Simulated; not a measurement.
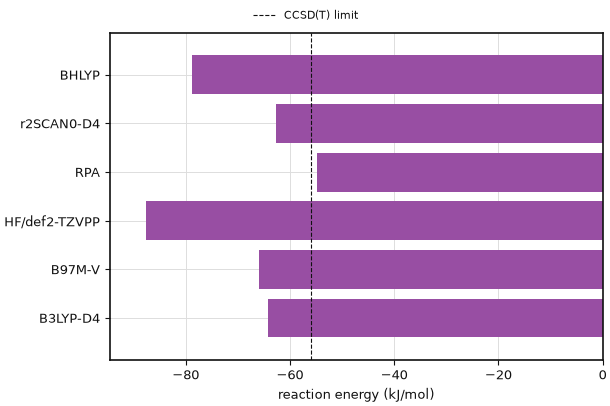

Electronic reaction energy of C₄H₉I (CC(C)(C)I) + H₂ ([H][H]) → C₃H₇I (CC(C)I) + CH₄ (C) (SMILES in brackets) at several levels (functionals in def2-TZVPP unless a basis is named), isolated molecules at PBE0-D4 triple-zeta geometries, minima by their frequencies, no zero-point or thermal terms. The line is frozen-core CCSD(T) at the basis limit (MP2 extrapolated from triple and quadruple zeta, plus CCSD(T) less MP2 in a smaller set). RPA holds a correlation term that converges slowly with the basis, so part of the distance to the limit is basis error. No dispersion term is added to BHLYP. Core potentials past Kr.

Question: What do zero-point energy and temperature add?

Answer: Zero-point change 18.2 kJ/mol; at 298.15 K and 1 bar the CCSD(T) limit plus thermal terms gives an enthalpy of reaction of −39.9 and a free energy of −52.2 kJ/mol (harmonic PBE0-D4 modes, ideal gas).

Question: What range do the values span, the line included?

Answer: From −87.6 kJ/mol (HF/def2-TZVPP) to −54.8 kJ/mol (RPA).

Caveats: outer-core shells are correlated without core-valence functions, which makes the correlated values less sure; spin-orbit coupling is left out, and with I it can shift these values.
